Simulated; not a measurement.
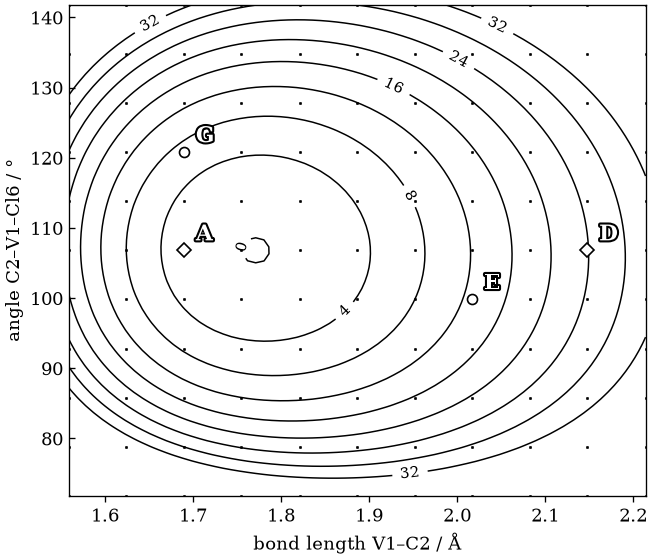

V(CH2)Cl3. 
- The first coordinate is: bond length V1–C2; the second: angle C2–V1–Cl6.
- Nothing is relaxed (all other coordinates rigid).
- Grid: 11 × 11 points.
- Points are written as (first, second).
- Energies: kcal/mol, counted from the lowest grid point.
- Method: RKS PBE-D4/def2-SVP.

In the figure: contour lines labelled in kcal/mol (none above 32), dots at the grid points, lettered points. Between grid points the surface is interpolated.

Is A the lowest point of the computed grid?

No. A lies 2.1 kcal/mol above the lowest grid point, which is at (1.755 Å, 106.8°).

Rank the lettered points by energy, lowest first.

A (2.1 kcal/mol), G (6.8 kcal/mol), E (12.9 kcal/mol), D (23.9 kcal/mol).

Time and hardware: the run behind this (7 atoms in its input) took 18 min of wall time on one thread of Arm Neoverse V1. The host was shared, so the time is rough. The program was a development build.
